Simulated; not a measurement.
C3H6 and related structures: several calculations on one system

**1. Relaxation**

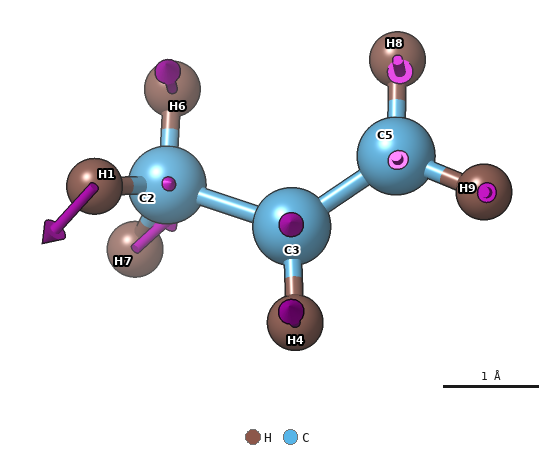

This is a relaxation of C₃H₆. The starting structure is drawn; purple arrows show the displacements, magnified 30 times. The two geometries are superimposed by the best rigid fit.

Style: ball-and-stick. Shown at a tilt.



Method: RKS PBE0-D4/def2-TZVP.

Input
```yaml
crystal:
  periodic: [false, false, false]
  atoms:
    - {symbol: H, position_ang: [1.218454, -1.096537, 0.367963]}
    - {symbol: C, position_ang: [0.388389, -1.065029, 1.080536]}
    - {symbol: C, position_ang: [-0.872445, -0.685231, 0.386219]}
    - {symbol: H, position_ang: [-1.208158, -1.361265, -0.398338]}
    - {symbol: C, position_ang: [-1.591124, 0.401264, 0.639475]}
    - {symbol: H, position_ang: [0.638087, -0.355622, 1.872203]}
    - {symbol: H, position_ang: [0.305376, -2.061983, 1.524103]}
    - {symbol: H, position_ang: [-1.298305, 1.105346, 1.412993]}
    - {symbol: H, position_ang: [-2.499878, 0.622196, 0.091410]}
basis:
  gaussian: {orbitals: def2-TZVP}
hamiltonian: {xc: pbe0, dispersion: d4}
relax: {f_tol: 0.005, max_steps: 200}
```

Launched with:
```bash
dft run in.yaml --threads 4 --pin off --events-out ev --progress --plain --max-ram 9574MiB
```

Atoms of which element are displaced furthest, and by how much?

Answer. Hydrogen: up to 0.032 Å, against 0.012 Å for carbon.

Describe the change and its energy.

Answer. Over 7 geometry steps the energy falls by 0.11 kJ/mol. Largest force component: 0.1 eV/Å at the start, 0.002 eV/Å at the end. The largest move after the best rigid fit is that of H1, 0.032 Å. Largest moves by element: H 0.032 Å, C 0.012 Å.

**2. Relaxation**

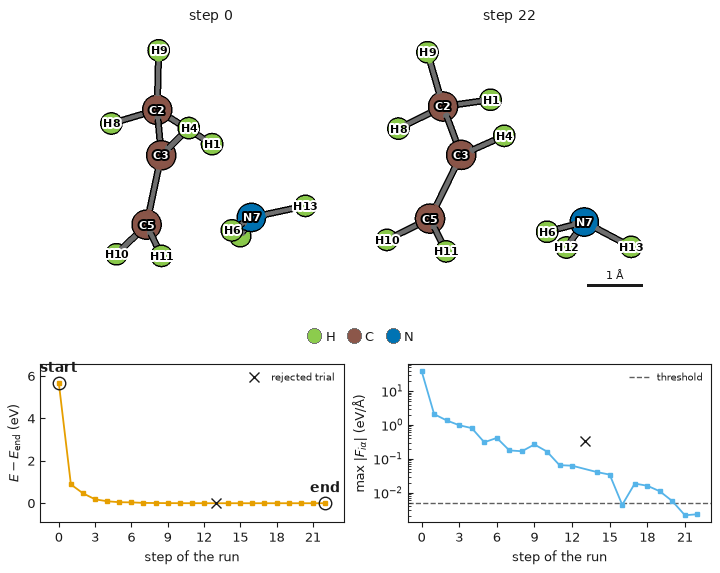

First and last geometry of a relaxation of C₃H₉N (started from a transition state, displaced along its imaginary mode), with the history of the run. The picture is a ball-and-stick view, seen from a free direction.

Method: RKS PBE0-D4/def2-TZVP.

Input file:
```yaml
crystal:
  periodic: [false, false, false]
  atoms:
    - {symbol: H, position_ang: [1.054757, -0.391454, -0.172154]}
    - {symbol: C, position_ang: [0.510242, -1.015649, 0.855277]}
    - {symbol: C, position_ang: [-0.875161, -0.677090, 0.430306]}
    - {symbol: H, position_ang: [-1.386302, -1.504524, -0.069119]}
    - {symbol: C, position_ang: [-1.440745, 0.501230, 0.399242]}
    - {symbol: H, position_ang: [0.253971, 0.877316, -0.922266]}
    - {symbol: N, position_ang: [0.924017, 0.794830, -1.138412]}
    - {symbol: H, position_ang: [0.880281, -0.423439, 1.710058]}
    - {symbol: H, position_ang: [0.671668, -2.100553, 1.036204]}
    - {symbol: H, position_ang: [-0.985445, 1.364198, 0.928333]}
    - {symbol: H, position_ang: [-2.367651, 0.692509, -0.111820]}
    - {symbol: H, position_ang: [1.644437, 1.467674, -0.880987]}
    - {symbol: H, position_ang: [1.115933, 0.414852, -2.064565]}
basis:
  gaussian: {orbitals: def2-TZVP}
hamiltonian: {xc: pbe0, dispersion: d4}
relax: {f_tol: 0.005, max_steps: 200}
```

Launched with:
```bash
dft run in.yaml --threads 4 --pin off --events-out ev --progress --plain --max-ram 9574MiB
```

Q: Read the history and describe the run.

A: It converged. Over 21 accepted moves (22 points after the start) the energy falls by 5.672 eV. The largest force component goes from 39 to 0.0023 eV/Å. The line search rejected the trial step at point 13 of the run, counted from 0. The forces were under the threshold at step 16 (counted from 0), but the run went on from there. The atom that moves furthest after the best rigid fit is H13 (0.92 Å). By element the largest moves are H 0.92 Å, N 0.73 Å, C 0.32 Å. Some distances before and after: H1–N7 1.536 → 2.871 Å, H6–N7 0.709 → 1.015 Å, H1–C2 1.320 → 1.094 Å, C3–C5 1.307 → 1.327 Å. Among the angles between lasting bonds that change: H1–C2–C3 93.1° → 110.2°, H1–C2–H9 121.9° → 107.2°, H6–N7–H12 121.0° → 107.1°. Among other motions, groups turn about C2–C3 by about 35°.

**3. Reaction**

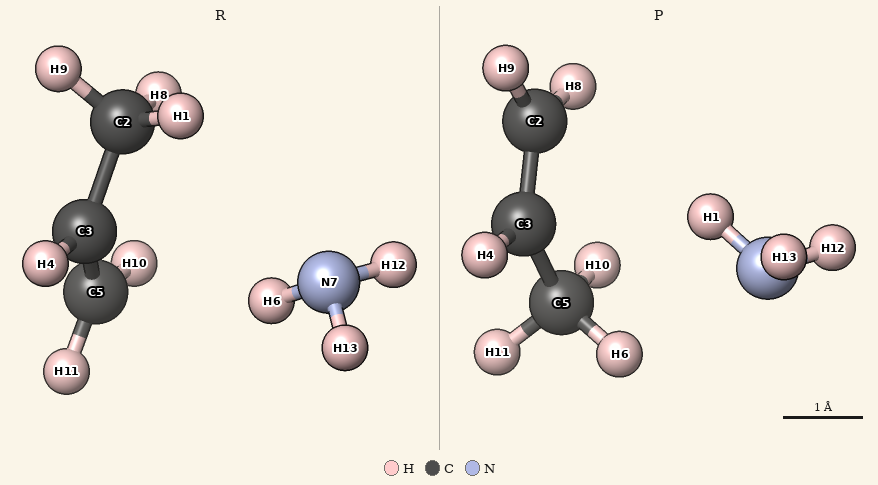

Reactant (R) and product (P) of one elementary step of C$_{3}$H$_{9}$N. The picture is a ball-and-stick view, seen at a tilt.

Stationary points at PBE0-D4/def2-TZVP, single-point energies with CCSD(T)/CBS (def2-TZVPP where no basis is named). The energies are electronic, without zero-point or thermal terms, and both ends are the minima reached downhill from the saddle, with any fragments still in contact. CCSD(T)/CBS stands for a frozen-core estimate: MP2 correlation extrapolated from def2-TZVPP and def2-QZVPP, CCSD(T) minus MP2 from the smaller set.

R:
```xyz
13

H     1.2268   -1.0931    0.3501
C     0.4065   -1.0649    1.0740
C    -0.8649   -0.6884    0.3974
H    -1.2092   -1.3646   -0.3833
C    -1.5835    0.3956    0.6616
H     0.4622    0.9045   -1.2135
N     1.3352    0.8834   -1.7299
H     0.6647   -0.3556    1.8629
H     0.3326   -2.0626    1.5175
H    -1.2823    1.0998    1.4318
H    -2.5003    0.6142    0.1263
H     1.8981    1.6559   -1.3956
H     1.1141    1.0759   -2.6991
```

P:
```xyz
13

H     1.2967    0.1289   -0.8985
C     0.1107   -1.1812    1.3022
C    -0.7902   -0.7567    0.4251
H    -1.1229   -1.4413   -0.3533
C    -1.3891    0.6059    0.3965
H    -1.1393    1.1098   -0.5422
N     1.4749    0.7533   -1.6780
H     0.4728   -0.5365    2.0978
H     0.5115   -2.1876    1.2633
H    -1.0284    1.2184    1.2254
H    -2.4806    0.5543    0.4550
H     2.0686    1.4979   -1.3338
H     2.0152    0.2346   -2.3593
```

Predict the saddle point between them and the barrier.

From R over the saddle to P, bonds form: H1–N7 (2.87 → 1.12 → 1.01 Å), C5–H6 (2.82 → 1.75 → 1.09 Å). Bonds break: H1–C2 (1.09 → 1.75 → 2.82 Å), H6–N7 (1.01 → 1.12 → 2.87 Å). The saddle has one imaginary mode, 828i cm⁻¹. With CCSD(T)/CBS the barrier is 55.3 kcal/mol from R and 55.3 kcal/mol from P, and P lies 0.0 kcal/mol below R.

Saddle geometry:

```xyz
13

H     1.1071   -0.1803   -0.3769
C     0.4090   -1.0710    0.9585
C    -0.8345   -0.7152    0.4474
H    -1.3806   -1.5102   -0.0650
C    -1.3513    0.5667    0.2940
H    -0.0211    0.8694   -0.8028
N     1.0455    0.6808   -1.0930
H     0.8972   -0.4123    1.6773
H     0.6745   -2.1189    1.0344
H    -1.0093    1.3614    0.9575
H    -2.3497    0.6948   -0.1073
H     1.6699    1.4418   -0.8680
H     1.1432    0.3929   -2.0560
```

The saddle point in the same view, with dashed sticks for the bonds that form or break:

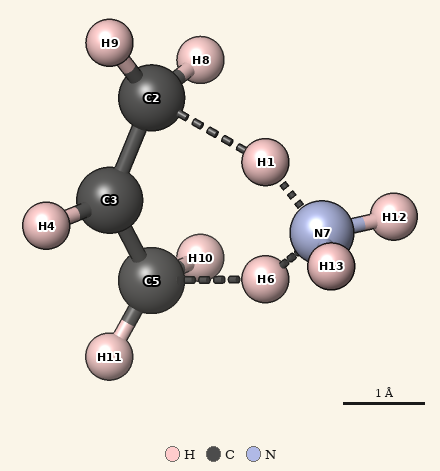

Wall times, where recorded: PBE0-D4/def2-TZVP relaxation (9 atoms), 8.5 s; PBE0-D4/def2-TZVP (13 atoms), 48 s; PBE0-D4/def2-TZVP vibrational analysis (3 runs, 13 atoms), 2 to 2.1 min each. They ran on 4 threads of Arm Neoverse V1. Each time covers all that its run computed. The hosts were shared, and the program was a development build.
